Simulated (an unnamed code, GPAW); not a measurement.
# STM contrast on CaS (001), 5 units

Wanted: filled- and empty-state images of CaS (001), 5 units, with its work function.

Program: GPAW 26.7.0 and the unnamed code. Level of theory: unnamed-code plane waves; layer without images along its normal, relaxation of atoms and in-plane cell, in the first sound run; inputs show where later runs differ. Results are calculated unless marked as measured.

## (1) The structure

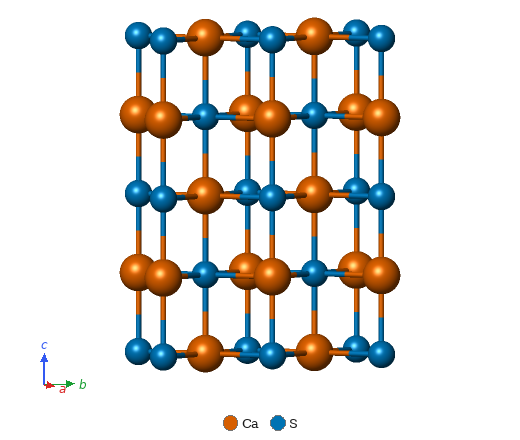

Start, viewed from the side, with the c axis up; calcium orange, sulfur blue. 1×2×1 cells are drawn. Some periodic images of atoms are drawn too.

The cell holds 10 atoms: 5 Ca and 5 S. Its edges and angles: a = 4.023 Å, b = 4.023 Å, c = 25.380 Å, α = 90.0°, β = 90.0°, γ = 90.0°. It derives from CaS (rocksalt CaS). Vacuum lies along c.

## (2) Relaxation

The atoms are relaxed first, since the surface dipole, and with it the work function, follows the positions of the outer layers.

input.yaml reads:

```yaml
crystal:
  lattice:
    - [4.02343758, 0.0, 0.0]
    - [0.0, 4.02343758, 0.0]
    - [0.0, 0.0, 25.38]
  atoms:
    - { symbol: Ca, position: [0.5, 0.5, 0.2758077226] }
    - { symbol: S, position: [0.0, 0.0, 0.2758077226] }
    - { symbol: Ca, position: [0.0, 0.0, 0.3879038613] }
    - { symbol: S, position: [0.5, 0.5, 0.3879038613] }
    - { symbol: Ca, position: [0.5, 0.5, 0.5] }
    - { symbol: S, position: [0.0, 0.0, 0.5] }
    - { symbol: Ca, position: [0.0, 0.0, 0.6120961387] }
    - { symbol: S, position: [0.5, 0.5, 0.6120961387] }
    - { symbol: Ca, position: [0.5, 0.5, 0.7241922774] }
    - { symbol: S, position: [0.0, 0.0, 0.7241922774] }
  periodic: [true, true, false]
kpoints:
  mp_grid: { grid: [7, 7, 1] }
hamiltonian:
  xc: pbe
scf:
  occupations: { method: fermi_dirac, width: 0.05 }
relax:
  f_tol: 0.01
  max_steps: 90
  cell: {}
```

Run with:

```console
$ dft run input.yaml --threads 4 --pin off --max-ram 8192MiB --backend cpu --events-out ev --progress --plain --runs-dir out
```

Numbers of over 12 decimals in the logs are rounded to 6 here.

Output:

```text
Warning: crystal.periodic: the lattice vector that does not repeat stood 0.000° off the slab's normal, 25.380 Å along it as the deck builds it. The run solves the slab on a vector along the normal, 46.560 Å long, with every atom where it was (on the deck's vector they left 14.00 Å outside them, and the widest stretch free of ions among them is 2.85 Å). A fractional position that the run reports is one of the run's ce [...]
crystal.periodic: the lattice vector that does not repeat stood 0.000° off the slab's normal, 25.380 Å along it as the deck builds it. The run solves the slab on a vector along the normal, 46.560 Å long, with every atom where it was (on the deck's vector they left 14.00 Å outside them, and the widest stretch free of ions among them is 2.85 Å). A fractional position that the run reports is one of the run's cell, which [...]
Engine: dft, x86_64-unknown-linux-gnu
Pseudopotentials: kind: paw
Pseudopotential: Ca, paw, valence charge 10, recommended cutoff 420 eV (normal), Ca.paw
Pseudopotential: S, paw, valence charge 6, recommended cutoff 420 eV (normal), S.paw
Functional definition: PBE
  parameter kappa = 0.804
  parameter beta = 0.066725
  exchange = pbe_x(kappa = kappa, mu = beta*pi^2/3)
  correlation = pbe_c(beta = beta)
Crystal: 10 atoms, lattice volume = 753.716 Å³
Basis set: ecut = 420 eV, 14795 PW (Γ), exchange–correlation on 54×54×640 points (8 copies of the dense FFT grid, shifted against one another)
Bands: 50, of which v1, the nominal top of the filled ones, is band 40 counted from 1 (39 counted from 0)
Symmetry: 16 space group operations
Space group: P4/mmm (ITA 123), of the structure as read, at distance tolerance 9.1e-5 Å
k-points: 10 of 49
Non-local potential: Ca, projectors of the file, l = 0: 3, l = 1: 2, l = 2: 2
Non-local potential: S, projectors of the file, l = 0: 2, l = 1: 2, l = 2: 2
PAW form: soft (Blöchl's): semilocal exchange-correlation on the pseudo side does not see the compensation charge
PAW one-centre angular grid: Ca, 110 points (default); XC on 64 Gauss nodes
PAW one-centre angular grid: S, 110 points (default); XC on 64 Gauss nodes
Initial density: superposition of atomic densities (neutral atoms: chi_scale 0, normalization atom), corrected by the library's trained network
Initial wavefunctions: pseudopotential atomic-orbital guess
Functional: x = pbe(κ = 0.804, μ = 0.219515), c = pbe(β = 0.066725)
SCF iter   1: F=—  HF=-13615.413459 eV  |F-HF|=—  |Δ(HF+E_count)|=         —  Δρ=4.98e-4  dr2=8.34e-3  ethr=1.77e-3  ⟨swp⟩=26.4  Hψ=4793  notcnv=0  defer=3
preconditioner: auto → Resta (q_TF=auto, 1.877 Å⁻¹)  ε∞=2.1  [insulator: Δε(μ)=2.450 eV  Ē_g=8.157 eV  σ=0.050 eV  W_gap=1.00  n_scr=86 (ndim 8)  ℏωp=8.6 eV  f_vac=0.668  D(μ)=0.00/eV (n_scr^D=0)  ε∞_Penn≈2.1  vacuum switching on, ρ_ref=4.8e-3 e/Å³]
SCF iter   2: F=—  HF=-13615.418260 eV  |F-HF|=—  |Δ(HF+E_count)|=   4.80e-3  Δρ=2.32e-4  dr2=1.18e-3  ethr=1.04e-5  ⟨swp⟩=3.9  Hψ=1335  notcnv=0  defer=41
SCF iter   3: F=—  HF=-13615.418315 eV  |F-HF|=—  |Δ(HF+E_count)|=   5.58e-5  Δρ=1.19e-4  dr2=1.95e-4  ethr=1.47e-6  ⟨swp⟩=3.0  Hψ=785  notcnv=0  defer=41
SCF iter   4: F=—  HF=-13615.418564 eV  |F-HF|=—  |Δ(HF+E_count)|=   2.48e-4  Δρ=4.28e-5  dr2=2.60e-5  ethr=2.44e-7  ⟨swp⟩=3.1  Hψ=967  notcnv=0  defer=41
SCF iter   5: F=—  HF=-13615.419037 eV  |F-HF|=—  |Δ(HF+E_count)|=   4.73e-4  Δρ=1.44e-5  dr2=1.66e-6  ethr=3.25e-8  ⟨swp⟩=2.9  Hψ=850  notcnv=0  defer=42
SCF iter   6: F=—  HF=-13615.419038 eV  |F-HF|=—  |Δ(HF+E_count)|=   9.15e-7  Δρ=4.60e-6  dr2=1.61e-7  ethr=2.07e-9  ⟨swp⟩=2.8  Hψ=974  notcnv=0  defer=42
SCF iter   7: F=-13615.419038 eV  HF=-13615.419038 eV  |F-HF|=3.15e-8  |Δ(HF+E_count)|=   3.17e-8  Δρ=1.25e-6  dr2=1.04e-8  ethr=1.25e-10  ⟨swp⟩=6.1  Hψ=1986  notcnv=0
SCF 1 converged in 7 iterations: F = -13615.419038 eV  dr2 = 1.04e-8
  greatest PAW one-centre occupation: 0.995 electrons in one spin orbital (limit 2), on the Ca atom at site 6 (counted from 0), in its partial waves of l = 0
relax step   1: F+E_penalty+E_count = -13615.41903806 eV  Δ(F+E_penalty+E_count) = +0.000e0 eV  max|allowed force component| = 3.812e-1 eV/Å  Δτ_max = 0.0000 Å  P = -1.432 N/m  Ω = 753.716 Å³  fix = [c, alpha, beta]  reactions: c +0.000 N/m  (7 SCF iters, dr2 threshold 1.00e-7 eV, accepted)
Crystal: 10 atoms, lattice volume = 742.291 Å³
Basis set: ecut = 420 eV, 14523 PW (Γ), exchange–correlation on 54×54×640 points (8 copies of the dense FFT grid, shifted against one another)
Initial density: handed on by an earlier stage of this run
Initial wavefunctions: those handed on with the density
iter 1 solved again at ethr=4.02e-4 eV; its pass at ethr=3.10e-3 eV (dr2=3.22e-1 eV) is discarded
SCF iter   1: F=—  HF=-13615.370601 eV  |F-HF|=—  |Δ(HF+E_count)|=         —  Δρ=2.90e-3  dr2=3.18e-1  ethr=4.02e-4  ⟨swp⟩=3.1  Hψ=3580  notcnv=0
preconditioner: auto → Resta (q_TF=auto, 1.882 Å⁻¹)  ε∞=2.1  [insulator: Δε(μ)=2.455 eV  Ē_g=8.267 eV  σ=0.050 eV  W_gap=1.00  n_scr=86 (ndim 8)  ℏωp=8.6 eV  f_vac=0.671  D(μ)=0.00/eV (n_scr^D=0)  ε∞_Penn≈2.1  vacuum switching on, ρ_ref=5.0e-3 e/Å³]
SCF iter   2: F=—  HF=-13615.320101 eV  |F-HF|=—  |Δ(HF+E_count)|=   5.05e-2  Δρ=1.64e-3  dr2=3.43e-2  ethr=3.97e-4  ⟨swp⟩=5.5  Hψ=1282  notcnv=0  defer=32
SCF iter   3: F=—  HF=-13615.319433 eV  |F-HF|=—  |Δ(HF+E_count)|=   6.68e-4  Δρ=8.04e-4  dr2=7.31e-3  ethr=4.28e-5  ⟨swp⟩=3.9  Hψ=1020  notcnv=0  defer=46
SCF iter   4: F=—  HF=-13615.320523 eV  |F-HF|=—  |Δ(HF+E_count)|=   1.09e-3  Δρ=3.17e-4  dr2=1.61e-3  ethr=9.14e-6  ⟨swp⟩=2.4  Hψ=716  notcnv=0  defer=46
SCF iter   5: F=—  HF=-13615.320350 eV  |F-HF|=—  |Δ(HF+E_count)|=   1.74e-4  Δρ=8.23e-5  dr2=7.25e-5  ethr=2.01e-6  ⟨swp⟩=3.2  Hψ=793  notcnv=0  defer=46
SCF iter   6: F=—  HF=-13615.320819 eV  |F-HF|=—  |Δ(HF+E_count)|=   4.69e-4  Δρ=1.83e-5  dr2=4.21e-6  ethr=9.06e-8  ⟨swp⟩=3.1  Hψ=968  notcnv=0  defer=47
SCF iter   7: F=-13615.320820 eV  HF=-13615.320820 eV  |F-HF|=1.22e-7  |Δ(HF+E_count)|=   1.23e-6  Δρ=5.23e-6  dr2=3.56e-7  ethr=1.25e-9  ⟨swp⟩=6.6  Hψ=2145  notcnv=0
SCF 2 converged in 7 iterations: F = -13615.320820 eV  dr2 = 3.56e-7
  greatest PAW one-centre occupation: 0.995 electrons in one spin orbital (limit 2), on the Ca atom at site 4 (counted from 0), in its partial waves of l = 0
relax step   2: F+E_penalty+E_count = -13615.32082005 eV  Δ(F+E_penalty+E_count) = +9.822e-2 eV  max|allowed force component| = 7.444e-1 eV/Å  Δτ_max = 0.1607 Å  P = +0.363 N/m  Ω = 742.291 Å³  energy of the carried Pulay correction = +1.162e-4 eV  fix = [c, alpha, beta]  (7 SCF iters, dr2 threshold 1.00e-6 eV, rejected (line search))
Crystal: 10 atoms, lattice volume = 745.593 Å³
Basis set: ecut = 420 eV, 14603 PW (Γ), exchange–correlation on 54×54×640 points (8 copies of the dense FFT grid, shifted against one another)
iter 1 solved again at ethr=1.46e-4 eV; its pass at ethr=3.10e-3 eV (dr2=1.17e-1 eV) is discarded
SCF iter   1: F=—  HF=-13615.488655 eV  |F-HF|=—  |Δ(HF+E_count)|=         —  Δρ=1.93e-3  dr2=1.11e-1  ethr=1.46e-4  ⟨swp⟩=4.0  Hψ=3254  notcnv=0
preconditioner: auto → Resta (q_TF=auto, 1.881 Å⁻¹)  ε∞=2.1  [insulator: Δε(μ)=2.296 eV  Ē_g=8.287 eV  σ=0.050 eV  W_gap=1.00  n_scr=86 (ndim 8)  ℏωp=8.6 eV  f_vac=0.662  D(μ)=0.00/eV (n_scr^D=0)  ε∞_Penn≈2.1  vacuum switching on, ρ_ref=5.0e-3 e/Å³]
SCF iter   2: F=—  HF=-13615.468179 eV  |F-HF|=—  |Δ(HF+E_count)|=   2.05e-2  Δρ=1.11e-3  dr2=1.35e-2  ethr=1.39e-4  ⟨swp⟩=5.6  Hψ=1062  notcnv=0  defer=10
SCF iter   3: F=—  HF=-13615.466431 eV  |F-HF|=—  |Δ(HF+E_count)|=   1.75e-3  Δρ=5.28e-4  dr2=3.09e-3  ethr=1.69e-5  ⟨swp⟩=3.7  Hψ=1059  notcnv=0  defer=20
SCF iter   4: F=—  HF=-13615.466527 eV  |F-HF|=—  |Δ(HF+E_count)|=   9.57e-5  Δρ=1.19e-4  dr2=2.08e-4  ethr=3.86e-6  ⟨swp⟩=2.7  Hψ=790  notcnv=0  defer=20
SCF iter   5: F=—  HF=-13615.466555 eV  |F-HF|=—  |Δ(HF+E_count)|=   2.77e-5  Δρ=4.21e-5  dr2=2.74e-5  ethr=2.60e-7  ⟨swp⟩=3.1  Hψ=928  notcnv=0  defer=20
SCF iter   6: F=—  HF=-13615.466645 eV  |F-HF|=—  |Δ(HF+E_count)|=   8.99e-5  Δρ=1.22e-5  dr2=1.23e-6  ethr=3.42e-8  ⟨swp⟩=2.8  Hψ=846  notcnv=0  defer=20
SCF iter   7: F=—  HF=-13615.467009 eV  |F-HF|=—  |Δ(HF+E_count)|=   3.65e-4  Δρ=3.26e-6  dr2=1.15e-7  ethr=1.54e-9  ⟨swp⟩=2.9  Hψ=961  notcnv=0  defer=22
SCF iter   8: F=—  HF=-13615.467009 eV  |F-HF|=—  |Δ(HF+E_count)|=   3.01e-8  Δρ=1.06e-6  dr2=8.79e-9  ethr=1.43e-10  ⟨swp⟩=3.0  Hψ=810  notcnv=0  defer=22
SCF iter   9: F=—  HF=-13615.467009 eV  |F-HF|=—  |Δ(HF+E_count)|=   5.43e-9  Δρ=2.18e-7  dr2=3.33e-10  ethr=1.10e-11  ⟨swp⟩=2.8  Hψ=922  notcnv=0  defer=22
SCF iter  10: F=—  HF=-13615.467009 eV  |F-HF|=—  |Δ(HF+E_count)|=  6.24e-10  Δρ=5.97e-8  dr2=2.99e-11  ethr=1.00e-12  ⟨swp⟩=3.0  Hψ=985  notcnv=0  defer=22
SCF iter  11: F=-13615.467009 eV  HF=-13615.467009 eV  |F-HF|=1.64e-11  |Δ(HF+E_count)|=  1.49e-10  Δρ=1.19e-8  dr2=1.15e-12  ethr=1.00e-12  ⟨swp⟩=8.1  Hψ=2700  notcnv=0
SCF 3 converged in 11 iterations: F = -13615.467009 eV  dr2 = 1.15e-12
relax step   3: F+E_penalty+E_count = -13615.46700922 eV  Δ(F+E_penalty+E_count) = -4.797e-2 eV  max|allowed force component| = 1.694e-2 eV/Å  Δτ_max = 0.0686 Å  P = -0.204 N/m  Ω = 745.593 Å³  energy of the carried Pulay correction = +8.239e-5 eV  fix = [c, alpha, beta]  reactions: c +0.000 N/m  (11 SCF iters, accepted)
[...]
relax step   4: F+E_penalty+E_count = -13615.46727745 eV  Δ(F+E_penalty+E_count) = -2.682e-4 eV  max|allowed force component| = 4.063e-3 eV/Å  Δτ_max = 0.0041 Å  P = -0.023 N/m  Ω = 744.419 Å³  energy of the carried Pulay correction = +9.438e-5 eV  fix = [c, alpha, beta]  reactions: c +0.000 N/m  (6 SCF iters, dr2 threshold 2.29e-8 eV, accepted)
Initial wavefunctions: pseudopotential atomic-orbital guess (no wavefunctions were taken with the density)
iter 1 solved again at ethr=2.73e-8 eV; its pass at ethr=3.10e-3 eV (dr2=2.18e-5 eV) is discarded
SCF iter   1: F=—  HF=-13615.466745 eV  |F-HF|=—  |Δ(HF+E_count)|=         —  Δρ=5.71e-6  dr2=3.85e-8  ethr=2.73e-8  ⟨swp⟩=8.4  Hψ=7377  notcnv=0
preconditioner: auto → Resta (q_TF=auto, 1.881 Å⁻¹)  ε∞=2.1  [insulator: Δε(μ)=2.422 eV  Ē_g=8.250 eV  σ=0.050 eV  W_gap=1.00  n_scr=86 (ndim 8)  ℏωp=8.6 eV  f_vac=0.667  D(μ)=0.00/eV (n_scr^D=0)  ε∞_Penn≈2.1  vacuum switching on, ρ_ref=4.9e-3 e/Å³]
SCF iter   2: F=—  HF=-13615.467188 eV  |F-HF|=—  |Δ(HF+E_count)|=   4.43e-4  Δρ=2.81e-6  dr2=8.38e-9  ethr=4.81e-11  ⟨swp⟩=4.2  Hψ=1404  notcnv=0
SCF iter   3: F=—  HF=-13615.467188 eV  |F-HF|=—  |Δ(HF+E_count)|=   7.93e-9  Δρ=5.29e-7  dr2=1.63e-9  ethr=1.05e-11  ⟨swp⟩=2.0  Hψ=900  notcnv=0
SCF iter   4: F=—  HF=-13615.467188 eV  |F-HF|=—  |Δ(HF+E_count)|=  2.55e-10  Δρ=1.55e-7  dr2=1.66e-10  ethr=2.04e-12  ⟨swp⟩=3.0  Hψ=833  notcnv=0
SCF iter   5: F=—  HF=-13615.467188 eV  |F-HF|=—  |Δ(HF+E_count)|=  5.46e-12  Δρ=5.80e-8  dr2=2.48e-11  ethr=1.00e-12  ⟨swp⟩=2.2  Hψ=720  notcnv=0
SCF iter   6: F=-13615.467188 eV  HF=-13615.467188 eV  |F-HF|=2.91e-11  |Δ(HF+E_count)|=  1.46e-11  Δρ=1.68e-8  dr2=4.31e-12  ethr=1.00e-12  ⟨swp⟩=8.4  Hψ=2790  notcnv=0
SCF 5 converged in 6 iterations: F = -13615.467188 eV  dr2 = 4.31e-12
relax step   5: F+E_penalty+E_count = -13615.46718791 eV  Δ(F+E_penalty+E_count) = +8.954e-5 eV  max|allowed force component| = 4.073e-3 eV/Å  Δτ_max = 0.0000 Å  P = -0.024 N/m  Ω = 744.419 Å³  fix = [c, alpha, beta]  reactions: c +0.000 N/m  stress off target by 2.37e-2 N/m on what of the cell is left free  SCF on the basis re-selected at this cell (its energy is not comparable with the rows above)  (6 SCF iters)
basis re-selected at this cell: Δ(F+E_penalty+E_count) = +8.954e-5 eV, ΔP = -0.000 N/m vs the last step (what re-selecting the basis moved, of the pressure what is left beyond the Pulay correction that the steps carried, after the strain that the cell walked since its last selection, with what the two solves' SCF thresholds leave and, on support functions, any second-order correction that the steps lacked; it is no m [...]
SCF converged after 6 iterations
Free energy (F): -13615.467188 eV
Harris-Foulkes:  -13615.467188 eV  (|F-HF|=2.91e-11)
Internal energy: -13615.467188 eV  (E = F + TS)
E sigma→0 (E₀):  -13615.467188 eV
Fermi energy:    -3.633965 eV
--- Per-component energies (eV) ---
  E_band       = -1538.749565
  E_kinetic    = 1930.988847
  E_local      = -256044.021257  (includes V_loc(G=0)·N_el)
  E_nonlocal   = 458.380329
  E_hartree    = 126882.976967
  E_xc         = -1179.175397
  E_vxc        = -1302.792731  (∫ρ·V_xc dr)
  E_paw        = -7293.291078  (= ΣΔE_a)
  E_vpaw       = -347.258555  (= ΣTr[D̂ρ^β])
  E_aug_tail   = -0.000022  (compensation charges beyond the density's cutoff)
  E_ewald      = 121628.674423
  E_smearing   = -0.000000  (= −TS)
  E_closure    = 0.000000  (closes the sum)
  Σ components = -13615.467188   (vs F -13615.467188, Δ=0.00e0)
--- Forces (eV/Å), atoms counted from 1 ---
  atom   1  Ca     0.00000000     0.00000000    -0.00407340
  atom   2  S      0.00000000     0.00000000     0.00051412
  atom   3  Ca    -0.00000000     0.00000000    -0.00113600
  atom   4  S      0.00000000     0.00000000     0.00190399
  atom   5  Ca     0.00000000     0.00000000     0.00000000
  atom   6  S      0.00000000    -0.00000000     0.00000000
  atom   7  Ca    -0.00000000     0.00000000     0.00113600
  atom   8  S      0.00000000     0.00000000    -0.00190399
  atom   9  Ca    -0.00000000     0.00000000     0.00407340
  atom  10  S      0.00000000     0.00000000    -0.00051412
  max |Σ_I F_I| component: 9.76e-19 eV/Å
--- 2D stress c σ (N/m, compression-positive) ---
       -0.023739       0.000000       0.000000
        0.000000      -0.023739       0.000000
        0.000000       0.000000       0.000000
  P = ½ c Tr σ = -0.0237 N/m
--- Relaxed structure (4 steps of the walk, 3 accepted, 1 SCFs on fresh bases) ---
  F+E_penalty+E_count = -13615.46718791 eV   max|allowed force component| = 4.073e-3 eV/Å   (the final SCF, on the basis selected at the relaxed cell)
  cell:  # Å, volume = 744.4186 Å³
    - [3.998546, 0, 0.0]
    - [0, 3.998546, 0.0]
    - [0.0, 0.0, 46.560000001648]
  atoms:
    - { symbol: Ca, position: [0.500000, 0.500000, 0.151128] }
    - { symbol: S, position: [0, 0, 0.148820] }
    - { symbol: Ca, position: [0, 0, 0.210640] }
    - { symbol: S, position: [0.500000, 0.500000, 0.211185] }
    - { symbol: Ca, position: [0.500000, 0.500000, 0.272552] }
    - { symbol: S, position: [0, 0, 0.272552] }
    - { symbol: Ca, position: [0, 0, 0.334464] }
    - { symbol: S, position: [0.500000, 0.500000, 0.333918] }
    - { symbol: Ca, position: [0.500000, 0.500000, 0.393975] }
    - { symbol: S, position: [0, 0, 0.396283] }
```

It took 33 s on 4 threads of Intel Xeon Platinum 8375C at 2.90GHz (Ice Lake), shared host; peak memory 1.4 GiB; 2.1 min of CPU time.

Relaxation path:

```csv
step,energy less that of the first step (eV),largest force component (eV/Å),volume (Å³)
1,0.0000,0.3812,753.72
2,0.0982,0.7444,742.29
3,-0.0480,0.0169,745.59
4,-0.0482,0.0041,744.42
5*,-0.0482,0.0041,744.42
```

Relaxation steps marked * repeat the geometry before them on a plane-wave basis chosen anew for their cell, so energy and pressure can jump there. Relaxation step 2 was tried and not accepted.

The run keeps the 16 symmetry operations that it works with, so distortions that break them were not tested.

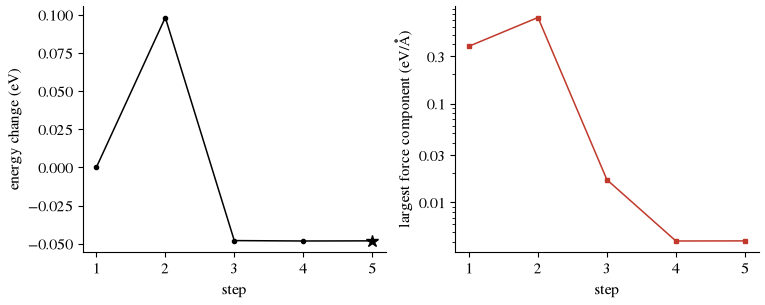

Energy and largest force along the relaxation. Stars mark steps on a basis chosen anew.

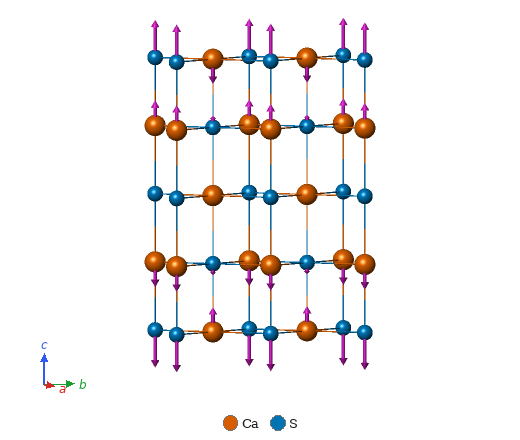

Displacements in the relaxation, exaggerated, measured against the changing cell; the longest in the cell stands for 0.07 Å. 1×2×1 cells are drawn. Some periodic images of atoms are drawn too.

```csv
cell as run,before,after,change
a (Å),4.023,3.999,-0.6 %
b (Å),4.023,3.999,-0.6 %
```

The atoms that moved most (Å, along periodic axes as changes of fractional coordinates times the final cell, across vacuum about the mean position):

```csv
atom,dx,dy,dz,length
S10,0.000,0.000,0.071,0.071
S2,0.000,0.000,-0.071,0.071
Ca3,0.000,0.000,-0.038,0.038
Ca7,0.000,0.000,0.038,0.038
Ca1,0.000,0.000,0.037,0.037
Ca9,0.000,0.000,-0.037,0.037
S4,0.000,0.000,-0.012,0.012
S8,0.000,0.000,0.012,0.012
```

Numbers from this step:

```
free energy         : -13615.4672 eV
gap by band count   : 2.422 eV
symmetry operations : 16
```

The relaxation lowered the energy of the cell by 0.0481 eV.

(Continued in part 2 of 3.)

[Logs are printed without paths, hosts, clocks, repeated set-up lines and the standing remarks that a program may print on its own settings, such as how far it seeks lower states.]

[Hosts, paths, dates, database ids (printed as entryN), source tags and the programs' standing remarks are cut or masked in the printed files.]
